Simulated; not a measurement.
## Electronic structure of H₆N₂O₂Zr in real space

```xyz
11

N    -1.6217    0.3716    0.8390
Zr    0.0297   -0.0292   -0.3006
N     1.5692   -0.4216    0.9867
O     0.6039    1.5245   -1.3145
O    -0.4475   -1.5383   -1.4179
H    -1.6132    0.7453    1.7773
H    -2.5761    0.1616    0.5817
H     2.3920    0.1559    1.0901
H     1.6926   -1.2617    1.5348
H     0.4143    2.4126   -1.6055
H    -0.4431   -2.1207   -2.1711
```

Geometry: PBE0-D4/def2-TZVP; core potentials replace the inner electrons of Zr.

Computed with an electronic-structure code, RKS PBE0-D4/def2-TZVPP.

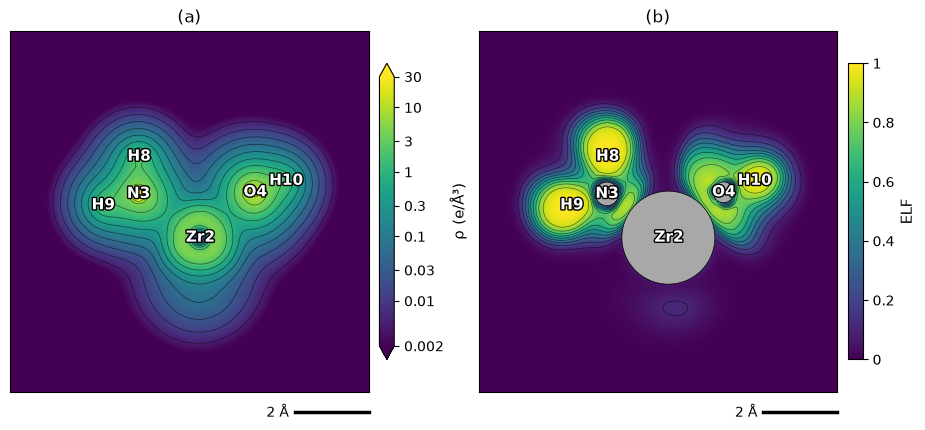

Figure 1. (a) electron density; (b) electron localisation function on the plane of atoms Zr2, N3 and H8. Grey discs cover the atomic cores in the ELF map.

### What does the map show?

The section cuts through Zr, N, O and H sites.
Zr–O (1.94 Å): ρ at the midpoint is about 0.9 e/Å³; the ELF peaks at about 0.80 in the valence shell of O, 0.6 Å from its nucleus, and drops to about 0.20 between the two atoms.
Zr–N (2.04 Å): ρ at the midpoint is about 0.82 e/Å³; the ELF peaks at about 0.90 in the valence shell of N, 0.6 Å from its nucleus, and drops to about 0.30 between the two atoms.
O–H (0.95 Å): the density is about 3.8 e/Å³ at the midpoint; the ELF climbs to about 1 towards the hydrogen, as it does in any bond to H (an ordinary covalent bond to hydrogen).
N–H (1.01 Å): ρ is about 2.9 e/Å³ halfway; the ELF climbs to about 1 towards the hydrogen: a covalent bond by its length.

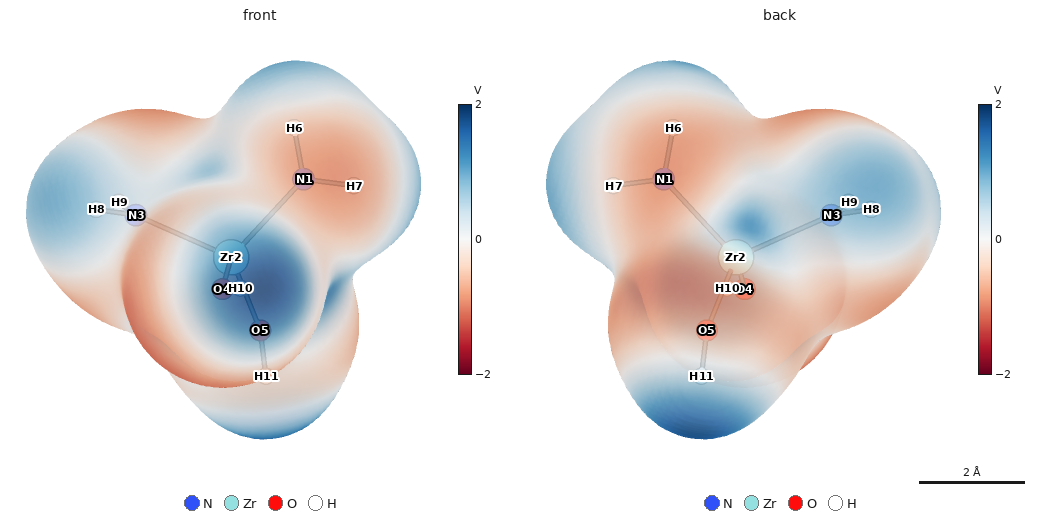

Figure 2. The molecular electrostatic potential painted on the density surface at 0.001 e/bohr³, seen from the front and from behind; red is negative and blue positive.

### Which sites attract a positive test charge, and which a negative one?

A positive charge is drawn to the negative regions and a negative charge to the positive ones. The most negative region (about −1.1 V) lies over O4, the most positive (about +1.7 V) over H10 and H11. O4 is a likely acceptor of a hydrogen bond.

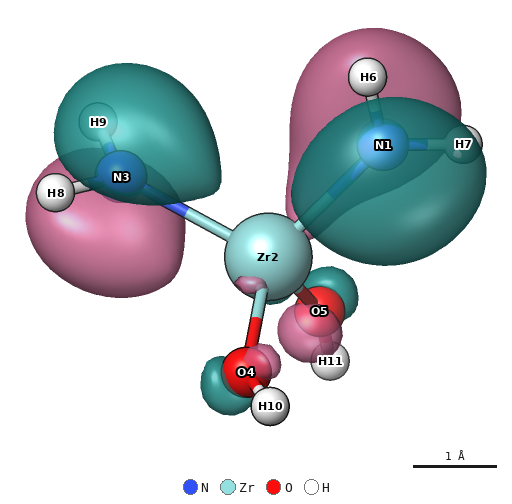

Figure 3. The HOMO at ±0.1 Å⁻³ᐟ² (teal and pink are the two phases), seen at a tilt.

### Where does this orbital lie, and at what energy?

It lies mainly on N1 (about 45 %), N3 (about 30 %) and Zr2 (about 10 %); largely a combination of lone pairs on N1 and N3. Its energy is −6.73 eV.

Timing: a run of the PBE0-D4/def2-TZVPP single point behind this (11 atoms in its input) took 3.4 s (wall time) on 4 threads of Arm Neoverse V1. Launch command: `dft run in.yaml --threads 4 --pin off --events-out ev --progress --plain --max-ram 10444MiB`. The host was shared, and the program was a development build.
